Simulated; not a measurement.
**BSiH5SO: molecular dynamics (part 1 of 4)**

BSiH5SO, computed with UKS revPBE/6-31G*.

It belongs to a series of runs on one base structure; here: dynamics from the highest image of the converged band. Figures and captions count atoms from 1; the log counts them from 0 in places.

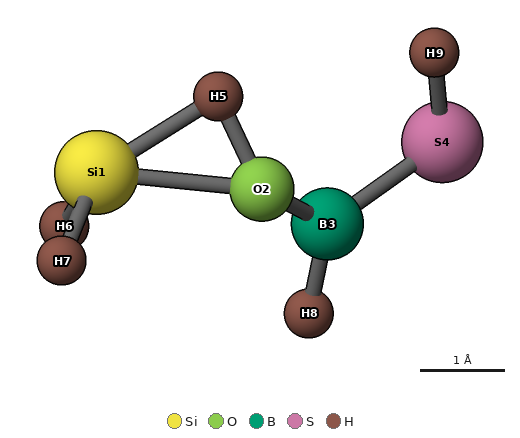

Fig. 1: The starting structure (ball-and-stick view, seen at a tilt; atoms are numbered from 1 in the order of the input). Bond lengths as drawn: B–H 1.20 Å, B–O 1.40 Å, B–S 1.82 Å, H–O 1.23 Å, H–S 1.36 Å, H–Si 1.52 to 1.72 Å and O–Si 1.98 Å.

Input file:
```yaml
crystal:
  periodic: [false, false, false]
  atoms:
    - { symbol: Si, position_ang: [-1.612802, 0.971033, 0.167667] }
    - { symbol: O, position_ang: [-0.037776, -0.150382, 0.616445] }
    - { symbol: B, position_ang: [0.771493, -0.844933, -0.283579] }
    - { symbol: S, position_ang: [2.570331, -0.619267, -0.391972] }
    - { symbol: H, position_ang: [-0.018557, 1.065327, 0.795702] }
    - { symbol: H, position_ang: [-1.807085, 0.650843, -1.303457] }
    - { symbol: H, position_ang: [-2.747571, 0.207991, 0.82366] }
    - { symbol: H, position_ang: [0.267886, -1.654619, -1.019363] }
    - { symbol: H, position_ang: [2.702279, 0.327809, 0.577797] }
magnetization:
  spin_polarized: true
basis:
  gaussian: { orbitals: "6-31G*" }
hamiltonian:
  xc: revpbe
md:
  timestep: 0.5
  n_steps: 200
  ensemble: nve
  temperature: 100.0
  initial_velocities: maxwell_boltzmann
  seed: 9536
```

Run on 2 threads of Arm Neoverse V2, 24 GiB of memory available, shared host.

Launch command:
```bash
dft run input.yaml --threads 2 --pin off --max-ram 3072MiB --backend cpu --events-out ev --progress --plain --runs-dir out
```

Log:
```
Engine: dft, aarch64-unknown-linux-gnu
Functional definition: revPBE
  parameter kappa = 1.245
  parameter beta = 0.06672455060314922
  exchange = pbe_x(kappa = kappa, mu = beta*pi^2/3)
  correlation = pbe_c(beta = beta)
920 factors; their error is unknown
mean field evaluation 1: about -21507.5302 eV, gradient 3.2e1 eV
mean field evaluation 2: about -21477.3217 eV, gradient 8.9e1 eV
mean field evaluation 4: about -21511.2446 eV, gradient 6.2e0 eV
mean field evaluation 8: about -21511.5244 eV, gradient 1.4e-1 eV
mean field evaluation 16: about -21511.4515 eV, gradient 9.8e-5 eV
mean field -21511.45149380 eV, -790.5312614118 hartree, gradient 2.5e-5 eV, S^2 0.000000; 0 other end points of the search recorded, 0 dependent functions left out
the calculation of the forces begins
reference -21511.45153956 eV, -790.5312630932 hartree; 24, 24 occupied and 54, 54 virtual orbitals, 920 factors
md step     0: t =     0.00 fs  T =   100.0 K  F+E_penalty+E_count = -21511.45149380 eV  E_kin = 0.090482 eV  conserved = -21511.36101181 eV  (32 SCF iters)
these checks for a lower state are left out or cut short: starts, cluster_reference, orbital_swaps, neighbouring_geometries, increment
920 factors; their error is unknown
mean field -21511.45009523 eV, -790.5312100150 hartree, gradient 1.0e-5 eV, S^2 0.000000; 0 other end points of the search recorded, 0 dependent functions left out
the calculation of the forces begins
reference -21511.45014103 eV, -790.5312116982 hartree; 24, 24 occupied and 54, 54 virtual orbitals, 920 factors
md step     1: t =     0.50 fs  T =    98.5 K  F+E_penalty+E_count = -21511.45009523 eV  E_kin = 0.089093 eV  conserved = -21511.36100247 eV  (27 SCF iters)
[... from here on the SCF iterations and repeated set-up lines of each step are left out, up to the last step ...]
md step     2: t =     1.00 fs  T =    94.1 K  F+E_penalty+E_count = -21511.44607139 eV  E_kin = 0.085103 eV  conserved = -21511.36096839 eV  (27 SCF iters)
md step     3: t =     1.50 fs  T =    87.4 K  F+E_penalty+E_count = -21511.43997499 eV  E_kin = 0.079060 eV  conserved = -21511.36091490 eV  (27 SCF iters)
md step     4: t =     2.00 fs  T =    79.4 K  F+E_penalty+E_count = -21511.43266239 eV  E_kin = 0.071811 eV  conserved = -21511.36085100 eV  (28 SCF iters)
md step     5: t =     2.50 fs  T =    71.1 K  F+E_penalty+E_count = -21511.42514767 eV  E_kin = 0.064359 eV  conserved = -21511.36078876 eV  (28 SCF iters)
md step     6: t =     3.00 fs  T =    63.7 K  F+E_penalty+E_count = -21511.41841731 eV  E_kin = 0.057678 eV  conserved = -21511.36073976 eV  (28 SCF iters)
md step     7: t =     3.50 fs  T =    58.1 K  F+E_penalty+E_count = -21511.41324659 eV  E_kin = 0.052533 eV  conserved = -21511.36071324 eV  (28 SCF iters)
md step     8: t =     4.00 fs  T =    54.5 K  F+E_penalty+E_count = -21511.41005524 eV  E_kin = 0.049342 eV  conserved = -21511.36071372 eV  (28 SCF iters)
md step     9: t =     4.50 fs  T =    53.2 K  F+E_penalty+E_count = -21511.40883774 eV  E_kin = 0.048098 eV  conserved = -21511.36073978 eV  (27 SCF iters)
md step    10: t =     5.00 fs  T =    53.5 K  F+E_penalty+E_count = -21511.40918537 eV  E_kin = 0.048401 eV  conserved = -21511.36078480 eV  (28 SCF iters)
md step    11: t =     5.50 fs  T =    54.8 K  F+E_penalty+E_count = -21511.41039246 eV  E_kin = 0.049555 eV  conserved = -21511.36083759 eV  (28 SCF iters)
md step    12: t =     6.00 fs  T =    56.1 K  F+E_penalty+E_count = -21511.41162378 eV  E_kin = 0.050737 eV  conserved = -21511.36088682 eV  (28 SCF iters)
md step    13: t =     6.50 fs  T =    56.6 K  F+E_penalty+E_count = -21511.41209650 eV  E_kin = 0.051174 eV  conserved = -21511.36092227 eV  (27 SCF iters)
md step    14: t =     7.00 fs  T =    55.6 K  F+E_penalty+E_count = -21511.41123997 eV  E_kin = 0.050302 eV  conserved = -21511.36093753 eV  (28 SCF iters)
md step    15: t =     7.50 fs  T =    52.9 K  F+E_penalty+E_count = -21511.40879838 eV  E_kin = 0.047867 eV  conserved = -21511.36093113 eV  (27 SCF iters)
md step    16: t =     8.00 fs  T =    48.6 K  F+E_penalty+E_count = -21511.40485908 eV  E_kin = 0.043954 eV  conserved = -21511.36090531 eV  (28 SCF iters)
md step    17: t =     8.50 fs  T =    43.0 K  F+E_penalty+E_count = -21511.39981232 eV  E_kin = 0.038946 eV  conserved = -21511.36086664 eV  (28 SCF iters)
md step    18: t =     9.00 fs  T =    36.9 K  F+E_penalty+E_count = -21511.39425352 eV  E_kin = 0.033430 eV  conserved = -21511.36082311 eV  (28 SCF iters)
md step    19: t =     9.50 fs  T =    31.0 K  F+E_penalty+E_count = -21511.38885904 eV  E_kin = 0.028076 eV  conserved = -21511.36078257 eV  (27 SCF iters)
md step    20: t =    10.00 fs  T =    26.0 K  F+E_penalty+E_count = -21511.38426318 eV  E_kin = 0.023512 eV  conserved = -21511.36075105 eV  (28 SCF iters)
md step    21: t =    10.50 fs  T =    22.4 K  F+E_penalty+E_count = -21511.38096205 eV  E_kin = 0.020230 eV  conserved = -21511.36073199 eV  (28 SCF iters)
md step    22: t =    11.00 fs  T =    20.5 K  F+E_penalty+E_count = -21511.37925842 eV  E_kin = 0.018533 eV  conserved = -21511.36072561 eV  (32 SCF iters)
md step    23: t =    11.50 fs  T =    20.5 K  F+E_penalty+E_count = -21511.37925275 eV  E_kin = 0.018522 eV  conserved = -21511.36073071 eV  (27 SCF iters)
md step    24: t =    12.00 fs  T =    22.2 K  F+E_penalty+E_count = -21511.38086697 eV  E_kin = 0.020123 eV  conserved = -21511.36074385 eV  (26 SCF iters)
md step    25: t =    12.50 fs  T =    25.6 K  F+E_penalty+E_count = -21511.38389252 eV  E_kin = 0.023130 eV  conserved = -21511.36076207 eV  (27 SCF iters)
md step    26: t =    13.00 fs  T =    30.1 K  F+E_penalty+E_count = -21511.38804034 eV  E_kin = 0.027257 eV  conserved = -21511.36078285 eV  (28 SCF iters)
md step    27: t =    13.50 fs  T =    35.6 K  F+E_penalty+E_count = -21511.39298361 eV  E_kin = 0.032180 eV  conserved = -21511.36080379 eV  (27 SCF iters)
md step    28: t =    14.00 fs  T =    41.5 K  F+E_penalty+E_count = -21511.39838962 eV  E_kin = 0.037566 eV  conserved = -21511.36082409 eV  (28 SCF iters)
md step    29: t =    14.50 fs  T =    47.6 K  F+E_penalty+E_count = -21511.40393761 eV  E_kin = 0.043095 eV  conserved = -21511.36084281 eV  (28 SCF iters)
md step    30: t =    15.00 fs  T =    53.6 K  F+E_penalty+E_count = -21511.40933398 eV  E_kin = 0.048475 eV  conserved = -21511.36085919 eV  (27 SCF iters)
md step    31: t =    15.50 fs  T =    59.1 K  F+E_penalty+E_count = -21511.41432946 eV  E_kin = 0.053458 eV  conserved = -21511.36087127 eV  (27 SCF iters)
md step    32: t =    16.00 fs  T =    64.0 K  F+E_penalty+E_count = -21511.41874750 eV  E_kin = 0.057871 eV  conserved = -21511.36087663 eV  (27 SCF iters)
md step    33: t =    16.50 fs  T =    68.1 K  F+E_penalty+E_count = -21511.42252142 eV  E_kin = 0.061649 eV  conserved = -21511.36087242 eV  (28 SCF iters)
md step    34: t =    17.00 fs  T =    71.7 K  F+E_penalty+E_count = -21511.42573535 eV  E_kin = 0.064879 eV  conserved = -21511.36085663 eV  (28 SCF iters)
md step    35: t =    17.50 fs  T =    75.0 K  F+E_penalty+E_count = -21511.42865471 eV  E_kin = 0.067826 eV  conserved = -21511.36082890 eV  (33 SCF iters)
md step    36: t =    18.00 fs  T =    78.4 K  F+E_penalty+E_count = -21511.43173231 eV  E_kin = 0.070941 eV  conserved = -21511.36079105 eV  (33 SCF iters)
md step    37: t =    18.50 fs  T =    82.7 K  F+E_penalty+E_count = -21511.43557988 eV  E_kin = 0.074833 eV  conserved = -21511.36074704 eV  (32 SCF iters)
md step    38: t =    19.00 fs  T =    88.6 K  F+E_penalty+E_count = -21511.44090460 eV  E_kin = 0.080202 eV  conserved = -21511.36070272 eV  (32 SCF iters)
md step    39: t =    19.50 fs  T =    97.0 K  F+E_penalty+E_count = -21511.44841974 eV  E_kin = 0.087755 eV  conserved = -21511.36066452 eV  (32 SCF iters)
md step    40: t =    20.00 fs  T =   108.4 K  F+E_penalty+E_count = -21511.45874769 eV  E_kin = 0.098110 eV  conserved = -21511.36063814 eV  (32 SCF iters)
md step    41: t =    20.50 fs  T =   123.5 K  F+E_penalty+E_count = -21511.47233407 eV  E_kin = 0.111706 eV  conserved = -21511.36062816 eV  (32 SCF iters)
md step    42: t =    21.00 fs  T =   142.3 K  F+E_penalty+E_count = -21511.48938275 eV  E_kin = 0.128746 eV  conserved = -21511.36063650 eV  (32 SCF iters)
md step    43: t =    21.50 fs  T =   164.8 K  F+E_penalty+E_count = -21511.50981918 eV  E_kin = 0.149154 eV  conserved = -21511.36066520 eV  (32 SCF iters)
md step    44: t =    22.00 fs  T =   190.7 K  F+E_penalty+E_count = -21511.53327018 eV  E_kin = 0.172555 eV  conserved = -21511.36071500 eV  (31 SCF iters)
md step    45: t =    22.50 fs  T =   219.1 K  F+E_penalty+E_count = -21511.55906409 eV  E_kin = 0.198280 eV  conserved = -21511.36078446 eV  (32 SCF iters)
md step    46: t =    23.00 fs  T =   249.1 K  F+E_penalty+E_count = -21511.58626269 eV  E_kin = 0.225395 eV  conserved = -21511.36086780 eV  (32 SCF iters)
md step    47: t =    23.50 fs  T =   279.4 K  F+E_penalty+E_count = -21511.61375793 eV  E_kin = 0.252806 eV  conserved = -21511.36095224 eV  (32 SCF iters)
md step    48: t =    24.00 fs  T =   308.9 K  F+E_penalty+E_count = -21511.64047290 eV  E_kin = 0.279457 eV  conserved = -21511.36101597 eV  (31 SCF iters)
md step    49: t =    24.50 fs  T =   336.7 K  F+E_penalty+E_count = -21511.66567800 eV  E_kin = 0.304644 eV  conserved = -21511.36103374 eV  (31 SCF iters)
md step    50: t =    25.00 fs  T =   362.9 K  F+E_penalty+E_count = -21511.68933450 eV  E_kin = 0.328343 eV  conserved = -21511.36099159 eV  (31 SCF iters)
md step    51: t =    25.50 fs  T =   388.3 K  F+E_penalty+E_count = -21511.71224947 eV  E_kin = 0.351342 eV  conserved = -21511.36090739 eV  (31 SCF iters)
md step    52: t =    26.00 fs  T =   414.4 K  F+E_penalty+E_count = -21511.73577517 eV  E_kin = 0.374939 eV  conserved = -21511.36083639 eV  (31 SCF iters)
md step    53: t =    26.50 fs  T =   442.2 K  F+E_penalty+E_count = -21511.76099895 eV  E_kin = 0.400152 eV  conserved = -21511.36084649 eV  (31 SCF iters)
md step    54: t =    27.00 fs  T =   471.7 K  F+E_penalty+E_count = -21511.78780357 eV  E_kin = 0.426835 eV  conserved = -21511.36096890 eV  (31 SCF iters)
md step    55: t =    27.50 fs  T =   501.0 K  F+E_penalty+E_count = -21511.81447767 eV  E_kin = 0.453310 eV  conserved = -21511.36116773 eV  (31 SCF iters)
md step    56: t =    28.00 fs  T =   527.1 K  F+E_penalty+E_count = -21511.83828425 eV  E_kin = 0.476925 eV  conserved = -21511.36135956 eV  (31 SCF iters)
md step    57: t =    28.50 fs  T =   547.3 K  F+E_penalty+E_count = -21511.85669293 eV  E_kin = 0.495227 eV  conserved = -21511.36146639 eV  (31 SCF iters)
md step    58: t =    29.00 fs  T =   560.4 K  F+E_penalty+E_count = -21511.86850963 eV  E_kin = 0.507051 eV  conserved = -21511.36145871 eV  (31 SCF iters)
md step    59: t =    29.50 fs  T =   566.9 K  F+E_penalty+E_count = -21511.87429445 eV  E_kin = 0.512936 eV  conserved = -21511.36135865 eV  (31 SCF iters)
md step    60: t =    30.00 fs  T =   568.9 K  F+E_penalty+E_count = -21511.87600145 eV  E_kin = 0.514784 eV  conserved = -21511.36121737 eV  (31 SCF iters)
md step    61: t =    30.50 fs  T =   569.3 K  F+E_penalty+E_count = -21511.87616900 eV  E_kin = 0.515080 eV  conserved = -21511.36108879 eV  (31 SCF iters)
md step    62: t =    31.00 fs  T =   570.3 K  F+E_penalty+E_count = -21511.87705764 eV  E_kin = 0.516044 eV  conserved = -21511.36101328 eV  (31 SCF iters)
md step    63: t =    31.50 fs  T =   573.6 K  F+E_penalty+E_count = -21511.87999453 eV  E_kin = 0.518983 eV  conserved = -21511.36101150 eV  (31 SCF iters)
md step    64: t =    32.00 fs  T =   579.1 K  F+E_penalty+E_count = -21511.88503330 eV  E_kin = 0.523950 eV  conserved = -21511.36108372 eV  (31 SCF iters)
md step    65: t =    32.50 fs  T =   585.5 K  F+E_penalty+E_count = -21511.89095109 eV  E_kin = 0.529742 eV  conserved = -21511.36120905 eV  (31 SCF iters)
md step    66: t =    33.00 fs  T =   590.4 K  F+E_penalty+E_count = -21511.89559030 eV  E_kin = 0.534244 eV  conserved = -21511.36134661 eV  (31 SCF iters)
md step    67: t =    33.50 fs  T =   591.4 K  F+E_penalty+E_count = -21511.89654105 eV  E_kin = 0.535105 eV  conserved = -21511.36143580 eV  (31 SCF iters)
md step    68: t =    34.00 fs  T =   586.5 K  F+E_penalty+E_count = -21511.89211373 eV  E_kin = 0.530702 eV  conserved = -21511.36141158 eV  (31 SCF iters)
md step    69: t =    34.50 fs  T =   575.9 K  F+E_penalty+E_count = -21511.88235730 eV  E_kin = 0.521120 eV  conserved = -21511.36123710 eV  (31 SCF iters)
md step    70: t =    35.00 fs  T =   562.2 K  F+E_penalty+E_count = -21511.86961959 eV  E_kin = 0.508675 eV  conserved = -21511.36094453 eV  (31 SCF iters)
md step    71: t =    35.50 fs  T =   549.7 K  F+E_penalty+E_count = -21511.85804735 eV  E_kin = 0.497397 eV  conserved = -21511.36065028 eV  (31 SCF iters)
md step    72: t =    36.00 fs  T =   543.0 K  F+E_penalty+E_count = -21511.85185207 eV  E_kin = 0.491349 eV  conserved = -21511.36050303 eV  (31 SCF iters)
md step    73: t =    36.50 fs  T =   544.4 K  F+E_penalty+E_count = -21511.85312849 eV  E_kin = 0.492544 eV  conserved = -21511.36058400 eV  (31 SCF iters)
md step    74: t =    37.00 fs  T =   552.4 K  F+E_penalty+E_count = -21511.86067451 eV  E_kin = 0.499832 eV  conserved = -21511.36084257 eV  (31 SCF iters)
md step    75: t =    37.50 fs  T =   563.2 K  F+E_penalty+E_count = -21511.87071420 eV  E_kin = 0.509579 eV  conserved = -21511.36113556 eV  (32 SCF iters)
md step    76: t =    38.00 fs  T =   572.1 K  F+E_penalty+E_count = -21511.87897608 eV  E_kin = 0.517645 eV  conserved = -21511.36133076 eV  (33 SCF iters)
md step    77: t =    38.50 fs  T =   576.1 K  F+E_penalty+E_count = -21511.88267073 eV  E_kin = 0.521297 eV  conserved = -21511.36137394 eV  (32 SCF iters)
md step    78: t =    39.00 fs  T =   574.7 K  F+E_penalty+E_count = -21511.88132601 eV  E_kin = 0.520035 eV  conserved = -21511.36129135 eV  (33 SCF iters)
md step    79: t =    39.50 fs  T =   569.5 K  F+E_penalty+E_count = -21511.87641296 eV  E_kin = 0.515264 eV  conserved = -21511.36114882 eV  (32 SCF iters)
md step    80: t =    40.00 fs  T =   562.9 K  F+E_penalty+E_count = -21511.87032984 eV  E_kin = 0.509316 eV  conserved = -21511.36101372 eV  (32 SCF iters)
md step    81: t =    40.50 fs  T =   557.4 K  F+E_penalty+E_count = -21511.86532633 eV  E_kin = 0.504390 eV  conserved = -21511.36093608 eV  (31 SCF iters)
md step    82: t =    41.00 fs  T =   554.5 K  F+E_penalty+E_count = -21511.86269309 eV  E_kin = 0.501752 eV  conserved = -21511.36094134 eV  (32 SCF iters)
md step    83: t =    41.50 fs  T =   554.0 K  F+E_penalty+E_count = -21511.86233061 eV  E_kin = 0.501298 eV  conserved = -21511.36103287 eV  (32 SCF iters)
md step    84: t =    42.00 fs  T =   554.3 K  F+E_penalty+E_count = -21511.86270323 eV  E_kin = 0.501514 eV  conserved = -21511.36118885 eV  (32 SCF iters)
md step    85: t =    42.50 fs  T =   552.4 K  F+E_penalty+E_count = -21511.86120124 eV  E_kin = 0.499839 eV  conserved = -21511.36136216 eV  (33 SCF iters)
md step    86: t =    43.00 fs  T =   545.3 K  F+E_penalty+E_count = -21511.85491768 eV  E_kin = 0.493435 eV  conserved = -21511.36148270 eV  (32 SCF iters)
md step    87: t =    43.50 fs  T =   530.8 K  F+E_penalty+E_count = -21511.84176563 eV  E_kin = 0.480288 eV  conserved = -21511.36147767 eV  (31 SCF iters)
md step    88: t =    44.00 fs  T =   508.7 K  F+E_penalty+E_count = -21511.82161168 eV  E_kin = 0.460302 eV  conserved = -21511.36130946 eV  (33 SCF iters)
md step    89: t =    44.50 fs  T =   481.6 K  F+E_penalty+E_count = -21511.79681814 eV  E_kin = 0.435796 eV  conserved = -21511.36102240 eV  (33 SCF iters)
md step    90: t =    45.00 fs  T =   454.0 K  F+E_penalty+E_count = -21511.77155073 eV  E_kin = 0.410805 eV  conserved = -21511.36074577 eV  (33 SCF iters)
md step    91: t =    45.50 fs  T =   430.2 K  F+E_penalty+E_count = -21511.74985052 eV  E_kin = 0.389228 eV  conserved = -21511.36062241 eV  (32 SCF iters)
md step    92: t =    46.00 fs  T =   412.0 K  F+E_penalty+E_count = -21511.73353357 eV  E_kin = 0.372830 eV  conserved = -21511.36070360 eV  (32 SCF iters)
md step    93: t =    46.50 fs  T =   398.4 K  F+E_penalty+E_count = -21511.72142913 eV  E_kin = 0.360521 eV  conserved = -21511.36090858 eV  (33 SCF iters)
md step    94: t =    47.00 fs  T =   386.2 K  F+E_penalty+E_count = -21511.71052479 eV  E_kin = 0.349430 eV  conserved = -21511.36109511 eV  (33 SCF iters)
md step    95: t =    47.50 fs  T =   372.3 K  F+E_penalty+E_count = -21511.69805003 eV  E_kin = 0.336887 eV  conserved = -21511.36116268 eV  (33 SCF iters)
md step    96: t =    48.00 fs  T =   355.8 K  F+E_penalty+E_count = -21511.68300225 eV  E_kin = 0.321903 eV  conserved = -21511.36109885 eV  (33 SCF iters)
md step    97: t =    48.50 fs  T =   337.5 K  F+E_penalty+E_count = -21511.66637896 eV  E_kin = 0.305421 eV  conserved = -21511.36095830 eV  (33 SCF iters)
md step    98: t =    49.00 fs  T =   320.0 K  F+E_penalty+E_count = -21511.65038339 eV  E_kin = 0.289569 eV  conserved = -21511.36081425 eV  (33 SCF iters)
md step    99: t =    49.50 fs  T =   305.7 K  F+E_penalty+E_count = -21511.63729285 eV  E_kin = 0.276567 eV  conserved = -21511.36072540 eV  (33 SCF iters)
md step   100: t =    50.00 fs  T =   296.0 K  F+E_penalty+E_count = -21511.62852031 eV  E_kin = 0.267797 eV  conserved = -21511.36072336 eV  (33 SCF iters)
md step   101: t =    50.50 fs  T =   291.0 K  F+E_penalty+E_count = -21511.62410199 eV  E_kin = 0.263292 eV  conserved = -21511.36081017 eV  (33 SCF iters)
md step   102: t =    51.00 fs  T =   289.2 K  F+E_penalty+E_count = -21511.62266687 eV  E_kin = 0.261707 eV  conserved = -21511.36095946 eV  (33 SCF iters)
md step   103: t =    51.50 fs  T =   288.2 K  F+E_penalty+E_count = -21511.62188817 eV  E_kin = 0.260774 eV  conserved = -21511.36111466 eV  (33 SCF iters)
md step   104: t =    52.00 fs  T =   285.4 K  F+E_penalty+E_count = -21511.61939976 eV  E_kin = 0.258201 eV  conserved = -21511.36119877 eV  (40 SCF iters)
md step   105: t =    52.50 fs  T =   279.5 K  F+E_penalty+E_count = -21511.61400302 eV  E_kin = 0.252860 eV  conserved = -21511.36114342 eV  (33 SCF iters)
md step   106: t =    53.00 fs  T =   271.6 K  F+E_penalty+E_count = -21511.60668285 eV  E_kin = 0.245744 eV  conserved = -21511.36093885 eV  (33 SCF iters)
```

Timing: the revPBE/6-31G* dynamics run behind this (9 atoms in its input) took 6.3 min of wall time on 2 threads of Arm Neoverse V2. The machine was shared, so the time is rough. The program was a development build.
